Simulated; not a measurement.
# What other settings do to the phonons of (AlAs)1(MgS)3 [001] superlattice, started as zinc blende

Aim: a phonon run on (AlAs)1(MgS)3 [001] superlattice, started as zinc blende at the usual settings, then tests of other inputs against it.

Main program and level: unnamed code; DFT PBEsol, scalar-relativistic, plane waves, PAW.

The structure was built from a prototype and need not be the compound's stable phase.

## (1) The starting structure

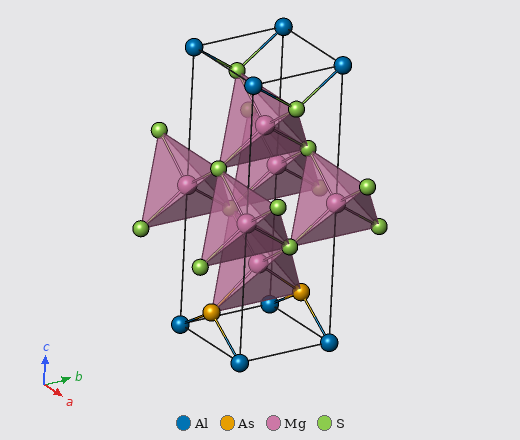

The cell as given, from a free direction (aluminium blue, arsenic orange, magnesium pink, sulfur green). Some periodic images of atoms are drawn too.

## (2) Linear response at the zone centre

The cell comes from relaxations at this level that are not shown. The zone centre is the only wavevector solved here; it holds the modes that light can see, as far as symmetry allows. The response to a homogeneous field gives the Born charges and the dielectric tensor, and its change with displacement the Raman tensors.

Contents of input.yaml:

```yaml
crystal:
  lattice:
    - [2.8306764165, 2.8306764165, 0.0]
    - [-2.8374501255, 2.8374501255, 0.0]
    - [0.0, 0.0, 11.3204021917]
  atoms:
    - { symbol: Al, position: [0.0, 0.0, -0.0016705727] }
    - { symbol: As, position: [0.5, 1.0, 0.1115677489] }
    - { symbol: Mg, position: [0.5, 0.5, 0.2515342951] }
    - { symbol: Mg, position: [0.0, 0.0, 0.5014551078] }
    - { symbol: Mg, position: [0.5, 0.5, 0.7499603758] }
    - { symbol: S, position: [0.0, 0.5, 0.3806402969] }
    - { symbol: S, position: [0.5, 1.0, 0.6294204739] }
    - { symbol: S, position: [0.0, 0.5, 0.8770922743] }
kpoints:
  mp_grid: { grid: [8, 8, 2] }
hamiltonian:
  xc: pbesol
scf:
  occupations: { method: fixed }
output:
  eigenvalues: true
phonons:
  method: dfpt
  dielectric: true
  rigid_motions: translations
  raman: true
```

Launch:

```
$ dft run input.yaml --threads 8 --pin off --max-ram 14336MiB --backend cpu --events-out ev --progress --plain --runs-dir out
```

Numbers of over 12 decimals in the logs are rounded to 6 here.

Log:

```text
Engine: dft, x86_64-unknown-linux-gnu
Pseudopotentials: kind: paw
Pseudopotential: Al, paw, valence charge 3, recommended cutoff 420 eV (normal), Al.paw
Pseudopotential: As, paw, valence charge 15, recommended cutoff 420 eV (normal), As.paw
Pseudopotential: Mg, paw, valence charge 10, recommended cutoff 420 eV (normal), Mg.paw
Pseudopotential: S, paw, valence charge 6, recommended cutoff 420 eV (normal), S.paw
Functional definition: PBEsol
  exchange = pbesol_x
  correlation = pbesol_c
Crystal: 8 atoms, lattice volume = 181.849 Å³
Basis set: ecut = 420 eV, 3549 PW (Γ), exchange–correlation on 54×54×160 points (8 copies of the dense FFT grid, shifted against one another)
Bands: 41, of which v1, the nominal top of the filled ones, is band 33 counted from 1 (32 counted from 0)
Symmetry: 4 space group operations
k-points: 68 of 128 (irreducible under 1 space group operation, time reversal used)
Non-local potential: Al, projectors of the file, l = 0: 2, l = 1: 2, l = 2: 1
Non-local potential: As, projectors of the file, l = 0: 2, l = 1: 2, l = 2: 3, l = 3: 1
Non-local potential: Mg, projectors of the file, l = 0: 3, l = 1: 2, l = 2: 1
Non-local potential: S, projectors of the file, l = 0: 2, l = 1: 2, l = 2: 2
PAW form: soft (Blöchl's): semilocal exchange-correlation on the pseudo side does not see the compensation charge
PAW frozen core: Al, regenerated for the run's functional, and the local potential with it (the file was generated under x = pbe(κ = 0.804, μ = 0.219515), c = pbe(β = 0.066725))
PAW frozen core: As, regenerated for the run's functional, and the local potential with it (the file was generated under x = pbe(κ = 0.804, μ = 0.219515), c = pbe(β = 0.066725))
PAW frozen core: Mg, regenerated for the run's functional, and the local potential with it (the file was generated under x = pbe(κ = 0.804, μ = 0.219515), c = pbe(β = 0.066725))
PAW frozen core: S, regenerated for the run's functional, and the local potential with it (the file was generated under x = pbe(κ = 0.804, μ = 0.219515), c = pbe(β = 0.066725))
PAW one-centre angular grid: Al, 110 points (default); XC on 64 Gauss nodes
PAW one-centre angular grid: As, 590 points (default); XC on 64 Gauss nodes
PAW one-centre angular grid: Mg, 110 points (default); XC on 64 Gauss nodes
PAW one-centre angular grid: S, 110 points (default); XC on 64 Gauss nodes
Initial density: superposition of atomic densities (neutral atoms: chi_scale 0, normalization atom), corrected by the library's trained network
Initial wavefunctions: pseudopotential atomic-orbital guess
Functional: x = pbesol(κ = 0.804, μ = 0.123457), c = pbesol(β = 0.046)
SCF iter   1: F=—  HF=-13737.097536 eV  |F-HF|=—  |Δ(HF+E_count)|=         —  Δρ=3.30e-3  dr2=3.95e-2  ethr=1.77e-3  ⟨swp⟩=5.0  Hψ=9845  notcnv=0  defer=365
preconditioner: auto → Resta (q_TF=auto, 2.304 Å⁻¹)  ε∞=3.8  [insulator: Δε(μ)=0.737 eV  Ē_g=9.258 eV  n_scr=48 (ndim 8)  ℏωp=15.6 eV  f_vac=0.012  ε∞_Penn≈3.8]
SCF iter   2: F=—  HF=-13737.088118 eV  |F-HF|=—  |Δ(HF+E_count)|=   9.42e-3  Δρ=1.46e-3  dr2=6.70e-3  ethr=5.99e-5  ⟨swp⟩=2.3  Hψ=4468  notcnv=0  defer=408
SCF iter   3: F=—  HF=-13737.086669 eV  |F-HF|=—  |Δ(HF+E_count)|=   1.45e-3  Δρ=4.42e-4  dr2=5.76e-4  ethr=1.02e-5  ⟨swp⟩=2.0  Hψ=3825  notcnv=0  defer=408
SCF iter   4: F=—  HF=-13737.086693 eV  |F-HF|=—  |Δ(HF+E_count)|=   2.49e-5  Δρ=1.04e-4  dr2=4.38e-5  ethr=8.73e-7  ⟨swp⟩=2.0  Hψ=3490  notcnv=0  defer=405
SCF iter   5: F=—  HF=-13737.086703 eV  |F-HF|=—  |Δ(HF+E_count)|=   9.57e-6  Δρ=3.72e-5  dr2=3.05e-6  ethr=6.63e-8  ⟨swp⟩=2.0  Hψ=4010  notcnv=0  defer=269
SCF iter   6: F=—  HF=-13737.086706 eV  |F-HF|=—  |Δ(HF+E_count)|=   2.94e-6  Δρ=1.33e-5  dr2=5.88e-7  ethr=4.62e-9  ⟨swp⟩=2.1  Hψ=4030  notcnv=0  defer=221
SCF iter   7: F=—  HF=-13737.086706 eV  |F-HF|=—  |Δ(HF+E_count)|=   2.64e-7  Δρ=4.22e-6  dr2=3.65e-8  ethr=8.92e-10  ⟨swp⟩=2.5  Hψ=4135  notcnv=0  defer=221
SCF iter   8: F=—  HF=-13737.086706 eV  |F-HF|=—  |Δ(HF+E_count)|=   3.75e-8  Δρ=1.02e-6  dr2=2.78e-9  ethr=5.53e-11  ⟨swp⟩=2.0  Hψ=4010  notcnv=0  defer=221
SCF iter   9: F=—  HF=-13737.086706 eV  |F-HF|=—  |Δ(HF+E_count)|=   1.70e-9  Δρ=2.52e-7  dr2=1.70e-10  ethr=4.21e-12  ⟨swp⟩=2.0  Hψ=4010  notcnv=0  defer=221
SCF iter  10: F=-13737.086706 eV  HF=-13737.086706 eV  |F-HF|=7.28e-12  |Δ(HF+E_count)|=  1.16e-10  Δρ=7.63e-8  dr2=1.95e-11  ethr=1.00e-12  ⟨swp⟩=14.0  Hψ=18199  notcnv=0
SCF 1 converged in 10 iterations: F = -13737.086706 eV  dr2 = 1.95e-11
  greatest PAW one-centre occupation: 1.000 electrons in one spin orbital (limit 2), on the Mg atom at site 4 (counted from 0), in its partial waves of l = 0
DFPT response loops at Γ: preconditioner auto → Resta (q_TF=auto, 2.304 Å⁻¹)  ε∞=9.6 (no band partly filled); β = 1.00, the filter's whole step (`scf.mixing.beta` (0.50) is not read by the response loops at its default; to damp them type it under 1.00, their step now; it binds the ground state too); Broyden in place of MSR1
── the response to a field inside a basis, on 10×10×4 k-points: an SCF that follows is theirs, and a resumed run solves both again ──
Bands: 34, of which v1, the nominal top of the filled ones, is band 33 counted from 1 (32 counted from 0)
k-points: 50
Initial density: handed on by an earlier stage of this run
Initial wavefunctions: pseudopotential atomic-orbital guess (no wavefunctions were taken with the density)
Eigensolver: Dense (50 Hₖ)
SCF iter   1: F=—  HF=-13736.982969 eV  |F-HF|=—  |Δ(HF+E_count)|=         —  Δρ=3.24e-4  dr2=6.94e-5  ethr=1.00e-1
preconditioner: auto → Resta (q_TF=auto, 2.304 Å⁻¹)  ε∞=5.1  [insulator: Δε(μ)=1.067 eV  Ē_g=7.717 eV  n_scr=48 (ndim 8)  ℏωp=15.6 eV  f_vac=0.010  ε∞_Penn≈5.1]
SCF iter   2: F=—  HF=-13736.982998 eV  |F-HF|=—  |Δ(HF+E_count)|=   2.87e-5  Δρ=1.76e-4  dr2=2.21e-5  ethr=1.05e-7
SCF iter   3: F=—  HF=-13736.983012 eV  |F-HF|=—  |Δ(HF+E_count)|=   1.42e-5  Δρ=2.06e-5  dr2=8.35e-7  ethr=3.35e-8
SCF iter   4: F=—  HF=-13736.983012 eV  |F-HF|=—  |Δ(HF+E_count)|=   1.68e-8  Δρ=6.83e-6  dr2=9.69e-8  ethr=1.26e-9
SCF iter   5: F=—  HF=-13736.983012 eV  |F-HF|=—  |Δ(HF+E_count)|=   2.40e-8  Δρ=3.00e-6  dr2=2.01e-8  ethr=1.47e-10
SCF iter   6: F=—  HF=-13736.983012 eV  |F-HF|=—  |Δ(HF+E_count)|=   2.10e-8  Δρ=5.69e-7  dr2=1.03e-9  ethr=3.04e-11
SCF iter   7: F=-13736.983012 eV  HF=-13736.983012 eV  |F-HF|=3.64e-12  |Δ(HF+E_count)|=  8.04e-10  Δρ=1.64e-7  dr2=5.43e-11  ethr=1.56e-12
SCF 1 converged in 7 iterations: F = -13736.983012 eV  dr2 = 5.43e-11
[...]
k-point 2: bands = [... 29 lower, 3.2224, 3.8455, 4.2822, 4.6652, 6.8833, 7.2349, 8.1850, 8.4575, ... 4 higher]
  k-point 67: bands = [... 29 lower, 2.0620, 2.3975, 3.3035, 3.3371, 7.4183, 7.6657, 7.8297, 8.0642, ... 4 higher]
--- Phonons (Γ-DFPT): 16 representative perturbations + reference, on 68 of 128 k-points (Σ response iterations 50) ---
  k mesh reduced under 1 symmetry operation, with k and −k counted as one. Each operation leaves every solved perturbation unchanged. A smaller set is not considered because the run solves the response to a homogeneous field
  ASR residual: 9.927e-5 → 0.000e0 eV/Å²; symmetrization residual: 1.935e-5 eV/Å²
  ASR residual per site (eV/Å²): 6.45e-5 3.46e-5 7.00e-5 4.22e-5 1.68e-5 9.93e-5 9.11e-5 5.63e-5
  Γ frequencies (cm⁻¹): 0.00 0.00 0.00 70.73 74.30 89.21 95.31 108.76 114.84 142.31 175.47 250.99 261.10 294.56 301.76 307.92 321.77 328.71 347.67 349.54 351.46 375.74 390.62 403.39
  ε∞ (high-frequency dielectric tensor):
        5.414415     0.204691    -0.000000
        0.204691     5.414415     0.000000
       -0.000000     0.000000     5.057261
  ε⁰ (static dielectric tensor: ions relaxed, cell fixed):
        8.752687    -0.431338    -0.000000
       -0.431338     8.752687    -0.000000
       -0.000000    -0.000000     7.771055
  ε⁰ − ε∞ (ionic part):
        3.338273    -0.636029    -0.000000
       -0.636029     3.338273    -0.000000
       -0.000000    -0.000000     2.713795
  softest optical mode at Γ: 70.73 cm⁻¹; the repairs (sum rule, projections) moved no ω² at Γ by more than (2.51 cm⁻¹)²
  Born effective charges Z* (e; rows j = field, columns β = displacement):
    site 0:
         2.70236    0.07758   -0.00000
         0.07758    2.70236   -0.00000
        -0.00000    0.00000    1.41431
    site 1:
        -2.04875   -0.39073    0.00000
        -0.39073   -2.04875    0.00000
         0.00000    0.00000   -1.50911
    site 2:
         1.72494   -0.05293   -0.00000
        -0.05293    1.72494    0.00000
         0.00000    0.00000    1.93015
    site 3:
         1.89090   -0.01006   -0.00000
        -0.01006    1.89090    0.00000
        -0.00000    0.00000    2.23625
    site 4:
         1.86553    0.00865   -0.00000
         0.00865    1.86553   -0.00000
        -0.00000   -0.00000    2.24271
    site 5:
        -1.97603    0.03092   -0.00000
         0.03092   -1.97603    0.00000
         0.00000    0.00000   -2.21646
    site 6:
        -1.93545   -0.01136    0.00000
        -0.01136   -1.93545    0.00000
        -0.00000    0.00000   -2.26801
    site 7:
        -2.22350    0.34794    0.00000
         0.34794   -2.22350    0.00000
         0.00000    0.00000   -1.82985
  Z* charge neutrality: 3.313e-2 e pre-enforcement
  solved inside a basis spanned on kpoints, on 10×10×4 k-points transformed towards the longest dipole: ε∞ is read to err by 2.3e-2, Z* by 2.3e-2 e (field_mesh: kpoints solves on kpoints); Z* is corrected for what the basis lacks
  Raman tensors (in the event stream and the table raman_tensors.tsv): an entry may err by 2.8e1 Å², one of the second-order susceptibility by 1.4e1 pm/V (basis, points and sum rule); their sum over the sites missed zero by 1.390e-3 Å² ahead of its enforcement
  optical modes at Γ without the LO–TO term, one row a degenerate level:
      ω (cm⁻¹)  modes    IR ((D/Å)²/amu)  static Raman (Å⁴/amu)  depolarisation
         70.73      1             0.0121                 1.3323           0.750
         74.30      1             0.0114                 0.7747           0.750
         89.21      1             0.1532                 1.1216           0.750
         95.31      1             0.0163                 0.0873           0.750
        108.76      1             0.1328                 0.3391           0.750
        114.84      1             0.0187                 0.4998           0.750
        142.31      1             0.0050                 2.0255           0.750
        175.47      1             0.0157                21.3289           0.042
        250.99      1            11.0283                 8.5716           0.750
        261.10      1             0.0028                13.2548           0.594
        294.56      1             1.7221                10.0220           0.750
        301.76      1             3.9607                 3.9452           0.750
        307.92      1             6.0030                 4.4614           0.750
        321.77      1            17.6494                27.2298           0.114
        328.71      1             5.4398                 1.3044           0.750
        347.67      1             2.1466                 4.6472           0.750
        349.54      1             6.8502                24.8998           0.099
        351.46      1            11.5672                12.9204           0.750
        375.74      1             0.4283                16.8130           0.360
        390.62      1            10.3169                 5.2962           0.750
        403.39      1             0.1640               378.0955           0.011
  optical modes at Γ + LO–TO along q̂ = [1.0000, 0.0000, 0.0000]:
      ω (cm⁻¹)  modes    IR ((D/Å)²/amu)  static Raman (Å⁴/amu)  depolarisation
         70.78      1             0.0095                 1.2768           0.750
         74.35      1             0.0064                 0.7004           0.750
         89.76      1             0.0926                 0.8942           0.750
         95.37      1             0.0117                 0.1054           0.750
        109.16      1             0.0859                 0.2548           0.750
        114.90      1             0.0132                 0.5509           0.750
        142.31      1             0.0050                 2.0255           0.750
        175.47      1             0.0157                21.3289           0.042
        261.10      1             0.0028                13.2548           0.594
        262.11      1             8.0304                 3.4418           0.750
        295.49      1             2.5254                 9.4035           0.750
        303.64      1             0.1271                 0.8462           0.750
        314.95      1             2.2889                 6.6093           0.750
        321.77      1            17.6494                27.2298           0.114
        334.08      1             7.1614                 6.5740           0.750
        348.25      1             0.0270                 0.5087           0.750
        349.54      1             6.8502                24.8998           0.099
        370.22      1            11.1730                13.2142           0.750
        375.74      1             0.4283                16.8130           0.360
[...]
optical modes at Γ + LO–TO along q̂ = [0.0000, 1.0000, 0.0000]:
      ω (cm⁻¹)  modes    IR ((D/Å)²/amu)  static Raman (Å⁴/amu)  depolarisation
[...]
optical modes at Γ + LO–TO along q̂ = [0.0000, 0.0000, 1.0000]:
      ω (cm⁻¹)  modes    IR ((D/Å)²/amu)  static Raman (Å⁴/amu)  depolarisation
[...]
261.10      1             0.0005                13.2617           0.589
        294.56      1             1.7221                10.0220           0.750
        301.76      1             3.9607                 3.9452           0.750
        307.92      1             6.0030                 4.4614           0.750
        328.71      1             5.4398                 1.3044           0.750
        339.84      1             0.6700                38.4427           0.019
        347.67      1             2.1466                 4.6472           0.750
        351.46      1            11.5672                12.9204           0.750
        374.39      1             0.4088                25.1820           0.481
        390.62      1            10.3169                 5.2962           0.750
        400.78      1             3.8278               266.2836           0.002
        414.17      1            20.2015               161.4644           0.144
[key lines of the parts left out:]
SCF converged after 10 iterations
Free energy (F): -13737.086706 eV
Fermi energy:    5.670950 eV
```

The job ended after 3.1 min (8 threads of Intel Xeon 6975P-C (Granite Rapids), shared host; peak memory 3.1 GiB).

Numbers from this step:

- gap on the k-mesh: 0.6530 eV
- volume per atom: 22.73 Å³
- sum-rule residual before enforcement: 9.93e-5 eV/Å²
- miss of the charge sum rule: 0.03313 e
- estimated error of the dielectric tensor: 0.02324
- estimated error of the Born charges: 0.02256 e
- point group: mm2
- highest optical mode at the zone centre (no LO-TO term): 403.4 cm⁻¹
- lowest optical zone-centre mode: 70.73 cm⁻¹
- mean high-frequency dielectric constant: 5.295
- largest Born charge (third of the trace): 2.273 e
- mean static dielectric constant: 8.426
- top of the zone-centre spectrum with the field: 424.2 cm⁻¹

Without the LO-TO term. Patterns of degenerate modes are one choice out of their space. Modes at Γ, with each element's share of the kinetic energy:

```csv
mode,frequency (cm⁻¹),symmetry,Al %,As %,Mg %,S %
1,0.0,acoustic,10,28,27,35
2,0.0,acoustic,10,28,27,35
3,0.0,acoustic,10,28,27,35
4,70.7,B1,12,31,26,31
5,74.3,B2,0,42,33,25
6,89.2,B2,41,4,14,41
7,95.3,B1,0,3,48,49
8,108.8,B2,9,2,41,48
9,114.8,B1,3,13,44,40
10,142.3,A1,6,40,23,30
11,175.5,A1,4,1,34,62
12,251.0,B2,39,0,2,59
13,261.1,A1,3,18,4,75
14,294.6,B2,0,24,74,1
15,301.8,B1,0,0,52,48
16,307.9,B1,0,0,53,47
17,321.8,A1,0,3,72,25
18,328.7,B1,1,1,50,49
19,347.7,B2,0,0,54,46
20,349.5,A1,17,0,66,16
21,351.5,B2,0,0,55,45
22,375.7,A1,11,7,55,27
23,390.6,B1,74,25,0,1
24,403.4,A1,48,3,20,29
```

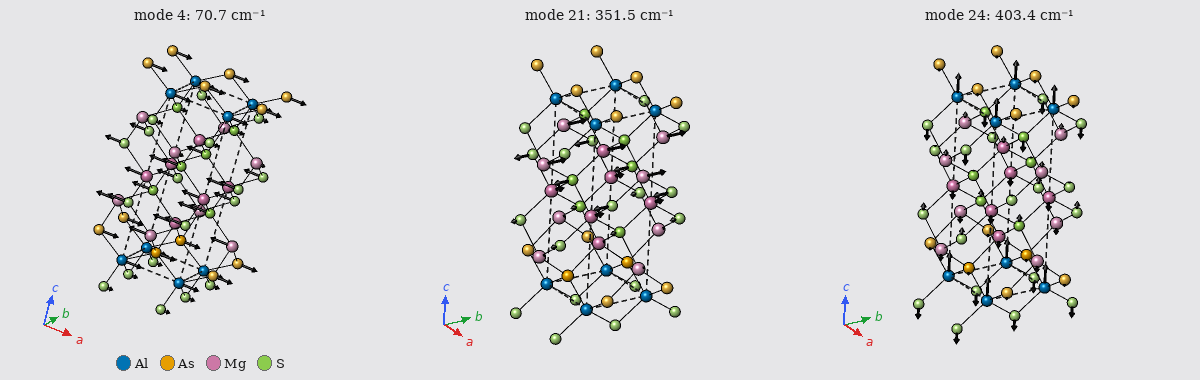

Displacement patterns of modes 4, 21 and 24 at Γ; arrows are exaggerated. Some periodic images of atoms are drawn too.

Before it was imposed, the acoustic sum rule was missed by 9.9e-5 eV/Å² and the charge sum rule by 0.033 e. The charge miss is large and points to the mesh or the basis. The lowest optical mode is real, 70.7 cm⁻¹.

The log warns of the k mesh: “the force constants stand on the 8×8×2 k-mesh, whose period is 11.05 times the interband length at k = (0.0000, 0.0000, 0.0000), direct gap 1.098 eV, under 14: take them and everything formed from them as unconverged”.

[end of part 1 of 2]

[Logs are printed without paths, hosts, clocks, repeated set-up lines and the standing remarks that a program may print on its own settings, such as how far it seeks lower states.]

[Hosts, paths, dates, database ids (printed as entryN), source tags and the programs' standing remarks are cut or masked in the printed files.]
